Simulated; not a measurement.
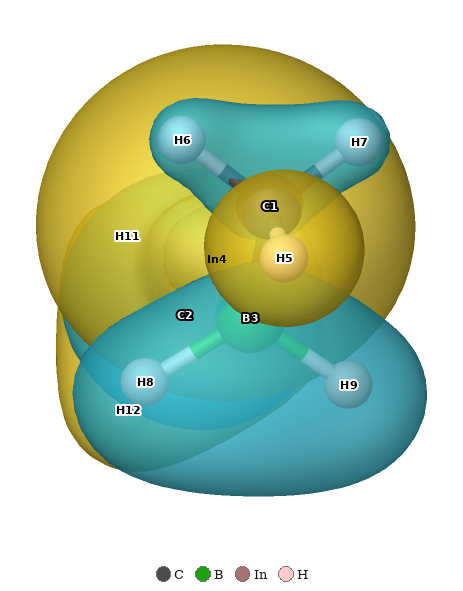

The picture shows: C2H8BIn (SMILES C[BH2-][In+][CH3]). One frontier orbital at ±0.06 Å⁻³ᐟ² (yellow and cyan are the two phases), seen at an oblique angle.

Geometry: B3LYP-D3(BJ)/def2-SVP; core potentials replace the inner electrons of In.

These are results of isolated molecule in a Gaussian basis; Kohn-Sham density functional theory, functional PBE0, not measurements.

```xyz
12

C     1.3376    2.9012   -1.2130
C    -1.6878   -1.9027   -1.1041
B     1.3644    1.3100   -1.1848
In   -0.6142    0.0492   -1.1358
H     2.3848    3.2595   -1.2371
H     0.8741    3.3525   -0.3211
H     0.8436    3.3211   -2.1039
H     1.7216    0.7365   -0.1579
H     1.6850    0.7000   -2.2034
H    -1.8649   -2.2579   -2.1328
H    -2.6604   -1.7960   -0.5963
H    -1.0913   -2.6595   -0.5682
```

Question: Which orbital is it: HOMO or LUMO?

Answer: The HOMO, at −6.09 eV. Its weight (Hirshfeld) is mainly on In4 (about 35 %), C2 (about 25 %) and B3 (about 20 %).

Run time: the run behind this (12 atoms in its input) took 9.9 s of wall time on 2 threads of Arm Neoverse V1. Command: `dft run input.yaml --threads 2 --pin off --max-ram 4350MiB --events-out events.jsonl --progress --plain --runs-dir runs`. The host was shared with other jobs. The program was a development build.
